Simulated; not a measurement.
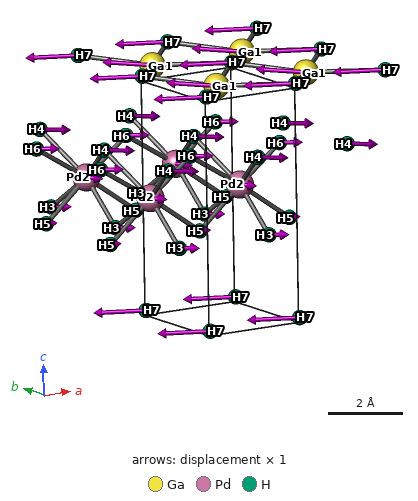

This is a relaxation of crystalline GaH₅Pd (built on the MgPPd5-123 type type). The starting structure is drawn; purple arrows show the displacements (the part carried along by the change of the cell is left out), at their true length.

Style: ball-and-stick. Shown: the cell of the calculation, repeated 2 × 2 × 1 with one cell outlined, from a free direction.

Case: shaken.

Method: DFT, PBEsol, plane waves, PAW. Set-up: plane-wave cutoff 420 eV; k-point mesh 6 × 6 × 4; occupations fermi dirac; smearing width 0.05 eV; no spin polarisation; cell and atoms relaxed; force threshold 0.01 eV/Å; at most 120 steps.

> Describe the change and its energy.

The atom that moves furthest relative to the cell is H7 (1.45 Å roughly along [−1 1 0]). Largest moves by element: H 1.45 Å, Ga 1.39 Å, Pd 0.49 Å. The volume changes by −5.2 %, with a 2.980 → 2.982 Å (+0.1 %), b 2.930 → 2.972 Å (+1.4 %), c 6.532 → 6.101 Å (−6.6 %), α 88.8° → 88.1°, β 91.2° → 90.0°, γ 91.1° → 90.0°. Near-neighbour distances that change, for instance: Pd2–H4 2.015 → 1.773 Å, Pd2–H3 1.943 → 1.773 Å, Pd2–H6 1.946 → 1.785 Å, Ga1–H7 1.960 → 2.105 Å. Bond angles that change, for instance: Pd2–H4–Pd2 97.7° → 112.5°, Pd2–H3–Pd2 104.3° → 112.5°, Pd2–H5–Pd2 107.3° → 113.3°. The space group (tolerance 0.01 Å) goes from P1 (No. 1) to P2/m (No. 10). The energy falls by 98.0 meV per atom in 20 accepted moves (23 points after the start). Largest force component: 1.1 eV/Å at the start, 0.00047 eV/Å at the end. The pressure goes from −4.06 to 0.00 GPa. The line search rejected the trial step at point 12 of the run. At 2 points the geometry stayed and the basis and grid were re-selected for the new cell (energy shift of 0.4 meV per atom at most each time).

Cost: the PBEsol relaxation behind this (7 atoms in its input) took 77 s of wall time on 4 threads of Arm Neoverse V1, with a peak memory of 0.47 GiB. Launch command: `dft run input.yaml --threads 4 --pin off --max-ram 4608MiB --backend cpu --events-out ev --progress --plain --runs-dir out`. The host was shared, so the time is rough. The program was a development build.
